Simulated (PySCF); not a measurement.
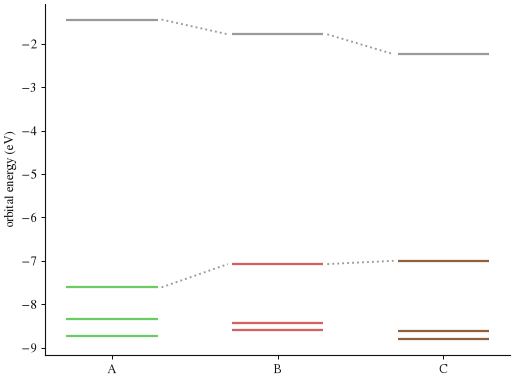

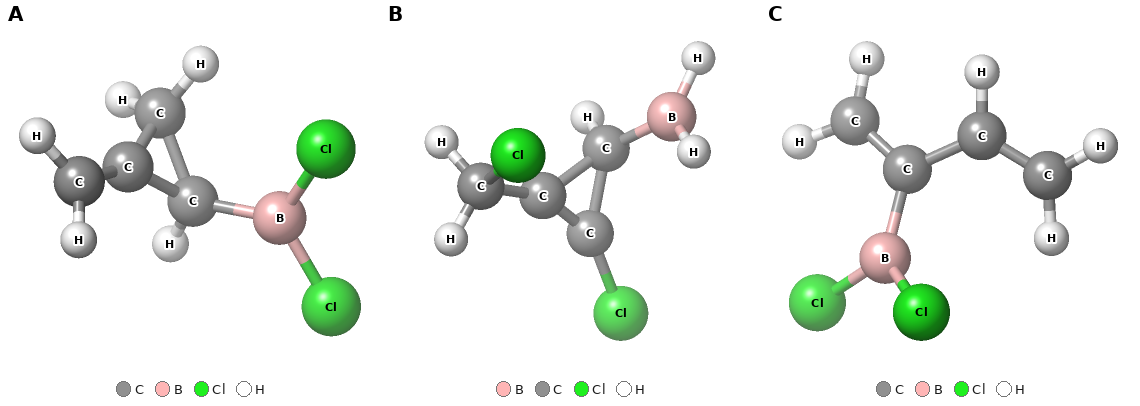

Related molecules: A is C₄H₅BCl₂, SMILES C=C1C[C@H]1B(Cl)Cl; B is C₄H₅BCl₂, SMILES B[C@H]1C(Cl)=C1CCl; C is C₄H₅BCl₂, SMILES C=CC(=C)B(Cl)Cl. Frontier orbital energies, B3LYP/def2-SVPD, PySCF 2.14.0, at a GFN2-xTB geometry (no frequency check); drawn are at most three filled levels and, in grey, the LUMO with any level within 0.03 eV of it; dotted lines join the HOMOs and the LUMOs.

Q: What does the change do to the frontier levels?

A: From A to B the HOMO rises by 0.54 eV and the LUMO falls by 0.34 eV, so the separation goes from 6.17 to 5.29 eV. From A to C the HOMO rises by 0.61 eV and the LUMO falls by 0.80 eV, so the separation goes from 6.17 to 4.76 eV.

Limits of at least one run: one conformer of a flexible molecule; the tight-binding geometry is rougher than a DFT one and adds to the error.

Timing: 3 timed runs behind this (TDDFT B3LYP/def2-SVPD; inputs of 12 atoms) took 37 to 43 s of wall time each, on one thread of Arm Neoverse V1. The hosts were shared with other jobs.
